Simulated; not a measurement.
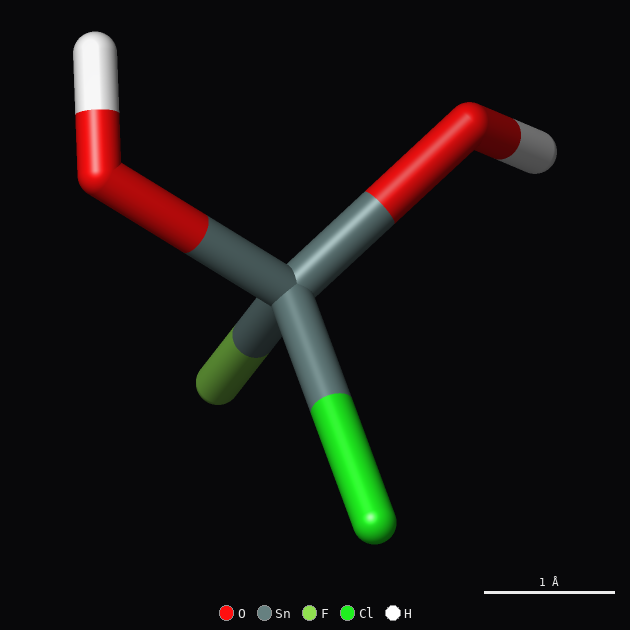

Starting geometry of the run.

Input:

```yaml
crystal:
  periodic: [false, false, false]
  atoms:
    - {symbol: O, position_ang: [-1.202677, 0.265379, 1.070612]}
    - {symbol: Sn, position_ang: [0.105744, 0.137051, -0.348133]}
    - {symbol: O, position_ang: [1.749692, -0.555435, 0.380079]}
    - {symbol: F, position_ang: [-0.622708, -1.059628, -1.637026]}
    - {symbol: Cl, position_ang: [0.535284, 2.091059, -1.441585]}
    - {symbol: H, position_ang: [-2.105267, 0.140822, 0.762042]}
    - {symbol: H, position_ang: [1.601332, -1.087250, 1.168311]}
basis:
  gaussian: {orbitals: def2-SVP}
hamiltonian: {xc: {name: r2SCAN}}
md: {timestep: 0.5 fs, n_steps: 20, ensemble: nvt_nose_hoover, temperature: 700, initial_velocities: maxwell_boltzmann, seed: 484}
```

It was started with:

```sh
dft run in.yaml --threads 4 --pin off --events-out ev --progress --plain --max-ram 10444MiB
```

What the program printed (its end):

```
mean field -25188.73405545 eV, -925.6689030005 hartree, gradient 7.2e-6 eV, S^2 0.000000; 1 other end points of the search recorded, 0 dependent functions left out
the calculation of the forces begins
reference -25188.73406699 eV, -925.6689034247 hartree; 33, 33 occupied and 63, 63 virtual orbitals, 1036 factors
md step    20: t =    10.00 fs  T =   470.3 K  F+E_penalty+E_count = -25188.73405545 eV  E_kin = 0.303961 eV  conserved = -25188.43075170 eV  (30 SCF iters)
Total energy: -25188.73406699 eV, -925.6689034247 hartree
Atom 0 at    -1.269087     0.301936     1.091459 Å, force    -0.885897    -0.346405     0.083239 eV/Å
Atom 1 at     0.094190     0.121981    -0.334071 Å, force    -0.393000     0.619819     0.535130 eV/Å
Atom 2 at     1.817385    -0.515114     0.338883 Å, force     0.251296     1.996867    -1.926344 eV/Å
Atom 3 at    -0.602097    -1.038250    -1.672014 Å, force    -0.288880    -0.558732    -0.462350 eV/Å
Atom 4 at     0.562177     2.101747    -1.462682 Å, force    -0.041925    -0.044344     0.130894 eV/Å
Atom 5 at    -2.219852    -0.003793     1.015432 Å, force     1.653286     0.371143    -0.396751 eV/Å
Atom 6 at     1.721934    -1.166924     0.983256 Å, force    -0.294880    -2.038348     2.036181 eV/Å
Dipole moment:    -0.277113    -0.286630     0.433767 e Å
```

The calculation finished and met its thresholds.

Timing: the run behind this (7 atoms in its input) took 37 s of wall time on 4 threads of Arm Neoverse V2. The host was shared with other jobs. The program was a development build.
